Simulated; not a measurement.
# Glassy CaAl2SiO6 (120 atoms): cost and accuracy of settings, part 3 of 4

Aim: see how far forces, energy, pressure and gap of glassy CaAl2SiO6 (120 atoms) move when the settings change, and what each change costs. A setting counts as converged where the r.m.s. difference of forces stays under 1 % of the r.m.s. force.

Kohn-Sham DFT, PBE, PAW (set soft_2), plane waves.

The cell: 24 Al, 12 Ca, 72 O and 12 Si. The quench rate of 20 K/ps far exceeds what a furnace or splat quench reaches. The network of bonds at the start is that of the classical potential that made the cell. Only the Γ point is sampled, in a cell whose shortest periodic width is 11 Å.

So far. Step 8 (Norm-conserving potentials (1240 eV)): Forces differ from the reference by 15 meV/Å r.m.s., 1.2 % of their size; the pressure by -0.092 GPa and the gap by -0.0076 eV. It took 60 s and 13 cycles; the reference's time can't be set against it, since the two runs asked for unlike analyses. Step 9 (Another try, on a changed input): The fault in the input: a keyword of another program (scf.mixing_beta = 60). The fix is to take the foreign keyword out.

### 10. Another setting: crystal.symmetry.detect = false and hamiltonian.dispersion = "d4"

Changed here: crystal.symmetry.detect = false and hamiltonian.dispersion = "d4".

This step: Kohn-Sham DFT, PBE+D4, PAW (set soft_2), plane waves.

The input, input.yaml:

```yaml
crystal:
  lattice:
    - [11.24782, 0.0, 0.0]
    - [0.0, 11.24782, 0.0]
    - [0.0, 0.0, 11.24782]
  atoms:
    [... the 120 atom lines of step 2 ...]
  symmetry: { detect: false }
kpoints:
  mp_grid: { grid: [1, 1, 1], shift: [0.0, 0.0, 0.0] }
hamiltonian:
  xc: pbe
  dispersion: d4
scf:
  occupations: { method: fixed }
output:
  forces: true
  stress: true
  populations: true
  dos:
    method: { smearing: { sigma: 0.15 } }
    de: 0.1
    projected: { site_lists: { Al: [Al], Ca: [Ca], O: [O], Si: [Si] } }
  eigenvalues: true
```

Command:

```bash
dft run input.yaml --threads 8 --pin off --max-ram 15872MiB --backend cpu --events-out ev --progress --plain --runs-dir out
```

Numbers of over 12 decimals in the logs are rounded to 6 here.

The log of the run:

```text
[...]
Crystal: 120 atoms, lattice volume = 1423.001 Å³
Basis set: ecut = 420 eV, 27825 PW (Γ), exchange–correlation on 160×160×160 points (8 copies of the dense FFT grid, shifted against one another)
Bands: 456, of which v1, the nominal top of the filled ones, is band 336 counted from 1 (335 counted from 0)
Symmetry: 1 space group operations
k-points: 1
[...]
SCF iter   1: F=—  HF=-83367.260022 eV  |F-HF|=—  |Δ(HF+E_count)|=         —  Δρ=2.35e-3  dr2=1.26e-1  ethr=1.77e-3  ⟨swp⟩=6.0  Hψ=1618  notcnv=0  defer=118
[...]
SCF iter   8: F=—  HF=-83367.270602 eV  |F-HF|=—  |Δ(HF+E_count)|=   1.79e-6  Δρ=9.54e-6  dr2=1.06e-6  ethr=3.38e-10  ⟨swp⟩=2.0  Hψ=612  notcnv=0  defer=117
SCF iter   9: F=-83367.270602 eV  HF=-83367.270602 eV  |F-HF|=1.73e-8  |Δ(HF+E_count)|=   2.20e-8  Δρ=2.07e-6  dr2=5.84e-8  ethr=1.49e-11  ⟨swp⟩=17.0  Hψ=3591  notcnv=0
WARN: dispersion: an atom stands within reach of a switch of its C6 between two reference coordination numbers of its element: through that C6 alone, e_disp changes by 0.025 eV or more while the distances to its neighbours run over a stretch of 0.05 Å that contains this geometry (sites counted from 0 in the run's list of atoms or, [...]
SCF 1 converged in 9 iterations: F = -83367.270602 eV  dr2 = 5.84e-8
[...]
SCF converged after 9 iterations
Free energy (F): -83367.270602 eV
[...]
Internal energy: -83367.270602 eV  (E = F + TS)
E sigma→0 (E₀):  -83367.270602 eV
Fermi energy:    5.924998 eV
[...]
Σ components = -83367.270602   (vs F -83367.270602, Δ=0.00e0)
--- Forces (eV/Å), atoms counted from 1 ---
  atom   1  Al    -1.75444090    -0.30404944     0.44554969
  atom   2  Al     0.04231931     0.04350119     1.37744196
  atom   3  Al     1.08855542     0.21817919    -1.78876165
  atom   4  Al    -1.77707798    -0.70588607    -1.33559696
[...]
atom 120  Si    -0.17608986    -0.97251920     0.97779236
  max |Σ_I F_I| component: 1.11e-4 eV/Å
--- Stress (GPa, compression-positive) ---
        6.622074       2.275110       0.892695
        2.275100       5.179206      -0.852524
        0.892685      -0.852522       6.867380
  P = ⅓ Tr σ = 6.2229 GPa (62.229 kbar)
--- Band table (eV) ---
[...]
--- Löwdin populations: 120 sites ---
  site symbol       q [e]
     0     Al      1.6439
     1     Al      1.7004
     2     Al      1.8181
[...]
119     Si      2.2915
  spilling = 0.011914 (of n_electrons = 672.000000)
```

The job ended after 13 s (8 threads of Intel Xeon Platinum 8259CL at 2.50GHz (Skylake/Cascade Lake), shared host; peak memory 2.2 GiB).

The program notes that the dispersion model switches parameters near this geometry.

Forces differ from the reference by 12 meV/Å r.m.s., 1.00 % of their size; the pressure by -2.6 GPa. The program warns that the dispersion model switches parameters near this geometry, so part of the change in forces and pressure may be an artefact.

### 11. The ladder side by side

Differences are against the plane-wave reference (Kohn-Sham DFT, PBE, PAW (set soft_2), plane waves), whose r.m.s. force component is 1.25 eV/Å. Energies are set beside the reference only for runs with its functional, potentials and electron count. The program adds a Pulay correction for the finite basis to its stress, so pressure follows the cutoff otherwise than in a code without one. Times are for 8 threads of Intel Xeon Platinum 8259CL at 2.50GHz (Skylake/Cascade Lake), shared host. The reference's time includes grids, which some other runs skip.

| run | Δ force, r.m.s. (meV/Å) | share of r.m.s. force (%) | Δ energy (meV/atom) | Δ pressure (GPa) | Δ gap (eV) | cycles | time | host memory (GiB) |
| --- | --- | --- | --- | --- | --- | --- | --- | --- |
| reference | - | - | - | - | - | 9 | 14 s | 2.2 |
| functional PBEsol | 35.0 | 2.80 | - | -3.75 | -0.107 | 10 | 13 s | 2.2 |
| cutoff 500 eV | 0.656 | 0.0525 | -3.04 | 0.0129 | 7.0e-4 | 9 | 16 s | 2.8 |
| cutoff 350 eV | 8.05 | 0.644 | 50.9 | -0.0832 | -0.0092 | 10 | 11 s | 1.8 |
| functional HSE06 | 152 | 12.2 | - | -4.83 | 1.64 | 16 | 3.1 min | 5.6 |
| dispersion D3(BJ)+ATM | 5.70 | 0.456 | - | -2.36 | 0 | 9 | 13 s | 2.2 |
| norm-conserving potentials (1240 eV) | 14.8 | 1.18 | - | -0.0917 | -0.0076 | 13 | 60 s | 7.8 |
| crystal.symmetry.detect = false and hamiltonian.dispersion = "d4" ‡ | 12.5 | 0.997 | - | -2.65 | 0 | 9 | 13 s | 2.2 |

‡ The program warns that the dispersion model switches parameters near this geometry, so part of these differences may be an artefact.

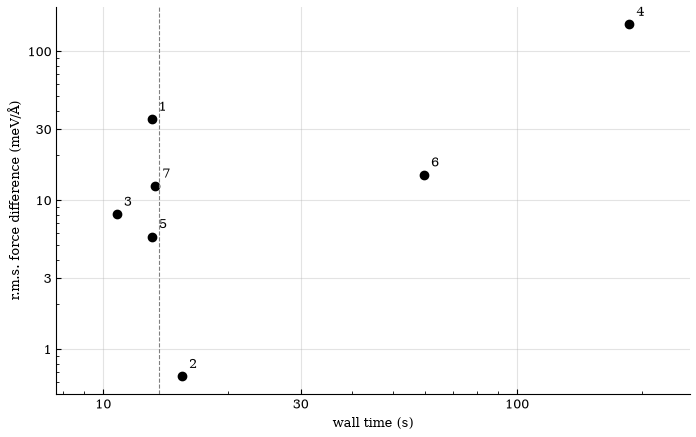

Force difference from the reference against wall time; the dashed line marks the reference's time. Points: 1 functional PBEsol; 2 cutoff 500 eV; 3 cutoff 350 eV; 4 functional HSE06; 5 dispersion D3(BJ)+ATM; 6 norm-conserving potentials (1240 eV); 7 crystal.symmetry.detect = false and hamiltonian.dispersion = "d4".

### 12. What the reference run shows

The comparisons rest on this run, so its electronic structure is set out here.

Neighbours are counted within 2.48 Å (O-Al), 2.93 Å (O-Ca), 2.12 Å (O-Si).

Length of the force by element and coordination:

| element | coordination | atoms | mean length of the force (eV/Å) | spread | least | most |
| --- | --- | --- | --- | --- | --- | --- |
| Al | all | 24 | 1.89 | 0.735 | 0.560 | 3.32 |
| Al | 4 | 16 | 1.96 | 0.799 | 0.560 | 3.32 |
| Al | 5 | 7 | 1.88 | 0.493 | 1.10 | 2.73 |
| Al | 6 | 1 | 0.899 | 0 | 0.899 | 0.899 |
| Ca | all | 12 | 0.699 | 0.323 | 0.306 | 1.40 |
| Ca | 5 | 2 | 0.365 | 0.059 | 0.306 | 0.424 |
| Ca | 6 | 6 | 0.626 | 0.237 | 0.312 | 0.970 |
| Ca | 7 | 4 | 0.974 | 0.296 | 0.569 | 1.40 |
| O | all | 72 | 1.80 | 1.18 | 0.215 | 7.81 |
| O | 2 | 8 | 2.15 | 1.09 | 1.12 | 4.76 |
| O | 3 | 46 | 1.66 | 0.907 | 0.491 | 5.08 |
| O | 4 | 17 | 2.04 | 1.71 | 0.215 | 7.81 |
| O | 5 | 1 | 1.17 | 0 | 1.17 | 1.17 |
| Si | all | 12 | 2.81 | 1.55 | 1.37 | 6.74 |

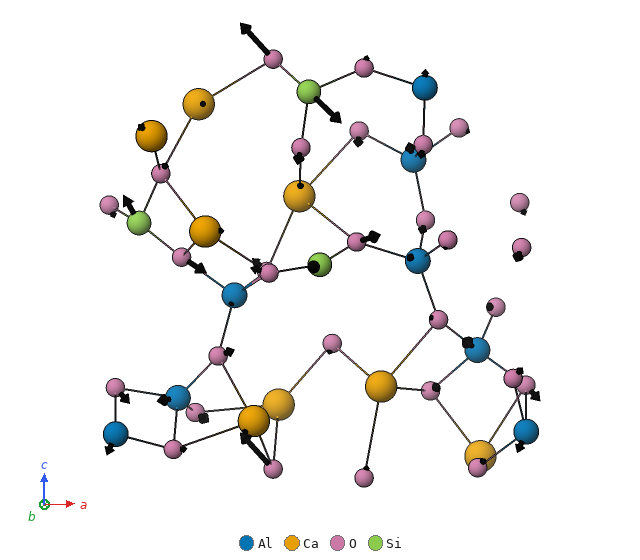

Forces as arrows; the longest in the cell is 7.81 eV/Å. Drawn is a slice 4 Å thick, seen along the normal of the ac plane. Bonds to atoms that aren't drawn are left out.

Löwdin charges by element and coordination (they lack the spilled electrons, 0.067 e an atom on average):

| element | coordination | atoms | mean charge (e) | spread | least | most |
| --- | --- | --- | --- | --- | --- | --- |
| Al | all | 24 | 1.28 | 0.0487 | 1.18 | 1.36 |
| Al | 4 | 16 | 1.28 | 0.0557 | 1.18 | 1.36 |
| Al | 5 | 7 | 1.29 | 0.0317 | 1.23 | 1.31 |
| Al | 6 | 1 | 1.27 | 0 | 1.27 | 1.27 |
| Ca | all | 12 | 1.79 | 0.0148 | 1.76 | 1.81 |
| Ca | 5 | 2 | 1.80 | 0.001 | 1.80 | 1.80 |
| Ca | 6 | 6 | 1.79 | 0.0184 | 1.76 | 1.81 |
| Ca | 7 | 4 | 1.80 | 0.0121 | 1.78 | 1.81 |
| O | all | 72 | -0.898 | 0.0749 | -1.14 | -0.742 |
| O | 2 | 8 | -0.863 | 0.0541 | -0.982 | -0.805 |
| O | 3 | 46 | -0.884 | 0.0646 | -1.05 | -0.742 |
| O | 4 | 17 | -0.947 | 0.0851 | -1.14 | -0.807 |
| O | 5 | 1 | -0.986 | 0 | -0.986 | -0.986 |
| Si | all | 12 | 1.69 | 0.0376 | 1.63 | 1.77 |

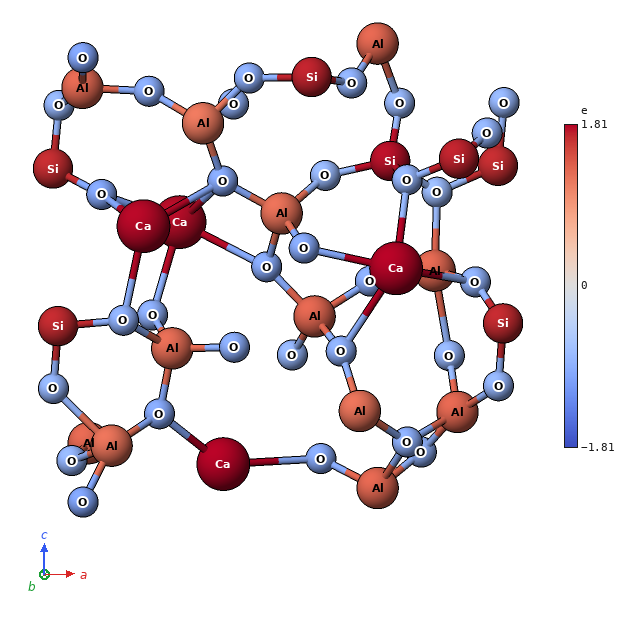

Atoms coloured by Löwdin charge. Drawn is a slice 4 Å thick, seen along the normal of the ac plane. Bonds to atoms that aren't drawn are left out.

Density of states as counts of states in windows of 1 eV (from the Fermi level), total and the larger projections:

| from (eV) | to (eV) | total | O p | Al p |
| --- | --- | --- | --- | --- |
| -10 | -9 | 4.2 | 2.8 | 0.1 |
| -9 | -8 | 5.4 | 3.8 | 0.1 |
| -8 | -7 | 15.6 | 11.2 | 0.5 |
| -7 | -6 | 28.6 | 21.8 | 1.2 |
| -6 | -5 | 40.7 | 31.8 | 2.6 |
| -5 | -4 | 60.3 | 49.5 | 4.4 |
| -4 | -3 | 71.1 | 62.2 | 3.6 |
| -3 | -2 | 83.2 | 76.5 | 2.4 |
| -2 | -1 | 77.4 | 73.1 | 1.1 |
| -1 | 0 | 42.6 | 40.5 | 0.6 |
| 0 | 1 | 3.0 | 2.8 | 0.0 |
| 1 | 3 | 0.0 | 0.0 | 0.0 |
| 3 | 4 | 2.0 | 0.0 | 0.1 |
| 4 | 5 | 10.8 | 0.8 | 1.3 |

With fixed occupations the program's Fermi level is the highest filled level; weight inside the gap is the broadening of levels at its edges.

Between -26 and -10 eV lie 216 more states.

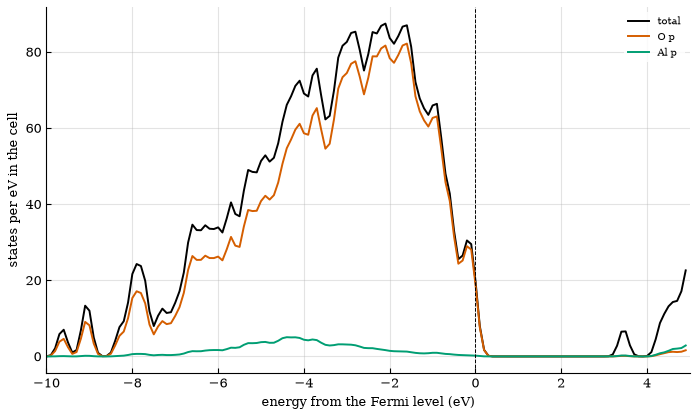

Total and projected density of states, with the broadening of the input.

The levels nearest the highest filled one (over half full), pooled over k-points and spins:

| level less the highest filled one (eV) | occupation |
| --- | --- |
| -0.318 | 2 |
| -0.224 | 2 |
| -0.183 | 2 |
| -0.105 | 2 |
| -0.0812 | 2 |
| 0 | 2 |
| 3.45 | 0 |
| 4.32 | 0 |
| 4.50 | 0 |
| 4.63 | 0 |
| 4.77 | 0 |
| 4.93 | 0 |

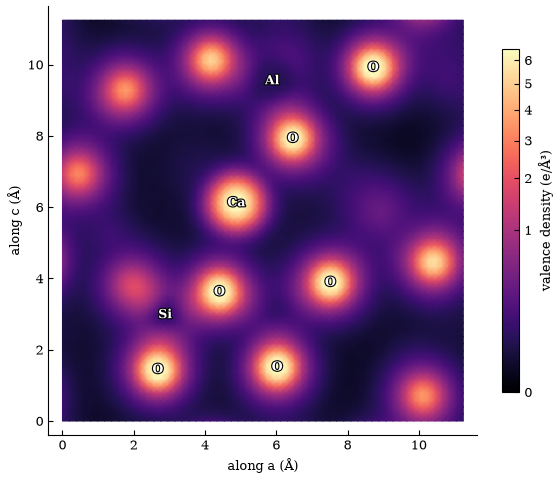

Valence density in the ac plane at fractional y = 0.020, with atoms of Al and Ca and O and Si within 0.2 Å of it. It is the smooth field of the valence electrons, not physical close to the nuclei. The map starts off the cell's origin, so that atoms lie inside it. The colour scale is stretched toward low values.

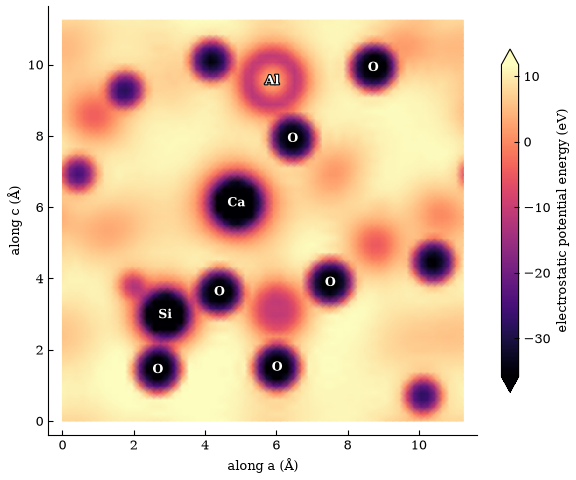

Electrostatic potential energy in the ac plane at fractional y = 0.020, with atoms of Al and Ca and O and Si within 0.2 Å of it. With pseudopotentials it is smooth inside the atoms' cores, unlike the true potential. The map starts off the cell's origin, so that atoms lie inside it.

Mean Löwdin charges: Al +1.28, Ca +1.79, O -0.90, Si +1.69 e (they miss 1.2 % of the electrons, so they add up to more than the cell's charge).

### 13. Distances and neighbours

Bonds and neighbours are counted at the geometry of the runs.

Density 3.05 g/cm³, 11.86 Å³ an atom.

g(r), total and by pair (bins of 0.2 Å):

| r (Å) | total | O-O | O-Al | O-Ca | O-Si | Al-Al | Al-Ca |
| --- | --- | --- | --- | --- | --- | --- | --- |
| 1.40 | 0.04 | 0.00 | 0.00 | 0.00 | 0.30 | 0.00 | 0.00 |
| 1.60 | 1.77 | 0.00 | 1.79 | 0.00 | 11.16 | 0.00 | 0.00 |
| 1.80 | 1.89 | 0.00 | 7.55 | 0.00 | 0.65 | 0.00 | 0.00 |
| 2.00 | 0.24 | 0.00 | 1.01 | 0.00 | 0.00 | 0.00 | 0.00 |
| 2.20 | 0.11 | 0.00 | 0.20 | 0.51 | 0.00 | 0.00 | 0.00 |
| 2.40 | 0.73 | 0.40 | 0.12 | 4.64 | 0.00 | 0.00 | 0.00 |
| 2.60 | 1.29 | 2.77 | 0.15 | 1.86 | 0.00 | 0.55 | 0.00 |
| 2.80 | 1.14 | 2.45 | 0.21 | 0.93 | 0.25 | 1.01 | 0.00 |
| 3.00 | 1.23 | 1.88 | 0.33 | 0.36 | 0.36 | 3.49 | 1.93 |
| 3.20 | 1.09 | 0.88 | 0.74 | 0.70 | 0.70 | 2.90 | 2.25 |
| 3.40 | 0.94 | 0.74 | 0.99 | 0.34 | 1.01 | 1.69 | 2.58 |
| 3.60 | 0.94 | 0.63 | 1.06 | 0.96 | 1.22 | 0.45 | 2.57 |
| 3.80 | 0.94 | 0.56 | 1.41 | 0.91 | 1.36 | 0.28 | 0.96 |
| 4.00 | 1.12 | 0.67 | 1.61 | 1.10 | 1.67 | 0.50 | 1.12 |
| 4.20 | 1.04 | 0.69 | 1.47 | 1.11 | 1.52 | 0.67 | 0.55 |
| 4.40 | 1.08 | 0.88 | 1.50 | 1.05 | 1.31 | 0.70 | 0.30 |
| 4.60 | 1.03 | 1.07 | 1.00 | 1.30 | 1.12 | 0.93 | 0.46 |
| 4.80 | 0.95 | 1.15 | 0.77 | 1.28 | 0.54 | 0.93 | 0.51 |
| 5.00 | 1.00 | 1.36 | 0.58 | 1.31 | 0.71 | 1.34 | 0.16 |
| 5.20 | 0.97 | 1.26 | 0.73 | 0.92 | 0.73 | 1.24 | 0.51 |
| 5.40 | 0.98 | 1.33 | 0.76 | 0.63 | 0.84 | 0.87 | 0.87 |

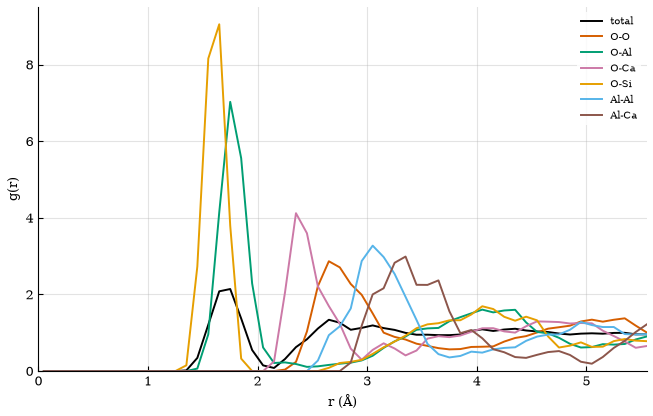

Pair distribution functions, lightly smoothed.

Bonds by pair of elements; cutoffs follow the first minimum of g(r), held within bounds set by covalent radii, and pairs that aren't listed don't count as bonded:

| pair A-B | cutoff (Å) | bonds | mean length (Å) | spread (Å) | shortest (Å) | B about A | A about B |
| --- | --- | --- | --- | --- | --- | --- | --- |
| O-Al | 2.48 | 105 | 1.81 | 0.139 | 1.59 | 1.46 | 4.38 |
| O-Ca | 2.93 | 74 | 2.49 | 0.168 | 2.26 | 1.03 | 6.17 |
| O-Si | 2.12 | 48 | 1.61 | 0.057 | 1.49 | 0.667 | 4 |

How many atoms have how many bonded neighbours:

| element | mean | 2 | 3 | 4 | 5 | 6 | 7 |
| --- | --- | --- | --- | --- | --- | --- | --- |
| Al | 4.38 | 0 | 0 | 16 | 7 | 1 | 0 |
| Ca | 6.17 | 0 | 0 | 0 | 2 | 6 | 4 |
| O | 3.15 | 8 | 46 | 17 | 1 | 0 | 0 |
| Si | 4 | 0 | 0 | 12 | 0 | 0 | 0 |

Bond angles (no mean is given where the spread exceeds 20°):

| angle | count | mean (°) | spread (°) |
| --- | --- | --- | --- |
| O-Ca-O | 194 | - | - |
| O-Al-O | 181 | - | - |
| Al-O-Ca | 91 | 108 | 18.3 |
| O-Si-O | 72 | 109 | 7.3 |
| Al-O-Al | 54 | 120 | 18.2 |

Oxygen atoms by the number of network formers (Si, P, Ge, B, Al, As, Ga) bound to them:

| network formers bound to O | O atoms | per cent |
| --- | --- | --- |
| 0 | 0 | 0 |
| 1 | 8 | 11.1 |
| 2 | 48 | 66.7 |
| 3 | 15 | 20.8 |
| 4 | 1 | 1.4 |

Network units: each former by its oxygen neighbours and how many of them bridge to another former:

| former | O neighbours | bridging O | atoms |
| --- | --- | --- | --- |
| Si | 4 | 2 | 1 |
| Si | 4 | 3 | 4 |
| Si | 4 | 4 | 7 |
| Al | 4 | 3 | 2 |
| Al | 4 | 4 | 14 |
| Al | 5 | 5 | 7 |
| Al | 6 | 6 | 1 |

(Part 3 of 4 ends here.)

[Logs are printed without paths, hosts, clocks, repeated set-up lines and the standing remarks that a program may print on its own settings, such as how far it seeks lower states.]

[Hosts, paths, dates, database ids (printed as entryN), source tags and the programs' standing remarks are cut or masked in the printed files.]
